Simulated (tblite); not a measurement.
## Frequency calculation of BH4O3 (charge −1)

- system: BH4O3, charge −1
- method: GFN2-xTB harmonic vibrations, gas phase (tblite 0.8.0)

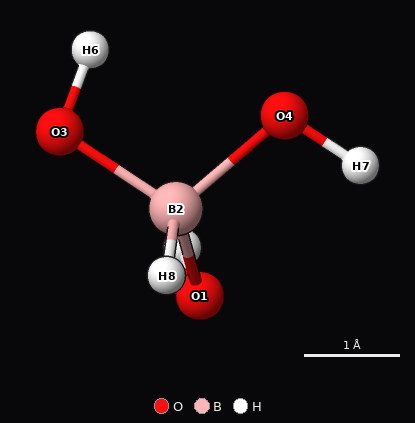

**Figure 1.** The input geometry (ball-and-stick view, seen at a tilt; atoms are numbered from 1 in the order of the input).

Summary

- outcome: converged
- total energy: −428.7097 eV
- zero-point energy: 32.1690 kcal/mol
- hardware: 1 CPU thread, shared host
- peak memory: 0.4 GiB

Input file
```
{"job": {"kind": "ir", "xc": "GFN2-xTB", "basis": "xTB"}, "charge": -1, "multiplicity": 1}
O     -1.089739    -0.923510     0.049235
B      0.048985    -0.088669     0.547412
O     -0.294604     1.350221     0.555880
O      1.225334    -0.240515    -0.387151
H     -1.460603    -0.452808    -0.697923
H      0.140363     1.710389    -0.216533
H      1.369676    -1.180399    -0.482992
H      0.311455    -0.486099     1.674821
```

The first line tells a small driver script what to run in tblite; the rest is the geometry in Å.

Command:
```bash
OMP_NUM_THREADS=1 python <driver script> task.json out
```

What the program printed
```
mode    cm-1     km/mol
  1     123.5     39.22
  2     209.9    146.38
  3     249.9     70.30
  4     366.5     15.47
  5     398.6     40.94
  6     492.5     36.56
  7     730.0    119.07
  8     750.9    224.34
  9     795.3    183.97
 10     948.1     36.44
 11    1011.9    127.58
 12    1056.8     68.95
 13    1117.2    387.78
 14    1145.4    395.75
 15    2136.9    582.54
 16    3638.7     18.62
 17    3652.7      5.92
 18    3678.3     15.51
ZPE 134.597  H(298)-E 152.483  G(298)-E 61.131 kJ/mol  S 306.40 J/(mol K)
```

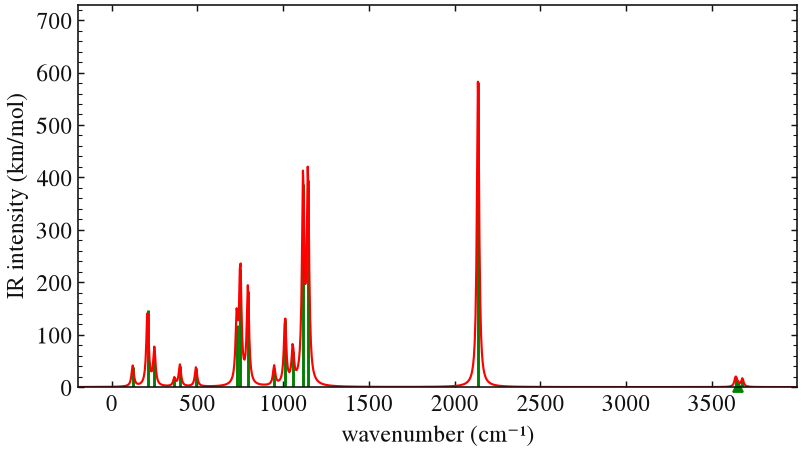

**Figure 2.** Harmonic infrared spectrum, unscaled: sticks (degenerate modes added up, dark ones marked on the axis) with a Lorentzian envelope of 16 cm⁻¹ full width, scaled to the tallest stick. 18 modes from 124 to 3678 cm⁻¹, none imaginary. The strongest line is at 2137 cm⁻¹ (583 km/mol).

Time and hardware: the GFN2-xTB harmonic vibrations run behind this (8 atoms in its input) took 0.13 s (wall time) on one thread of Arm Neoverse V1. The machine was shared with other jobs.
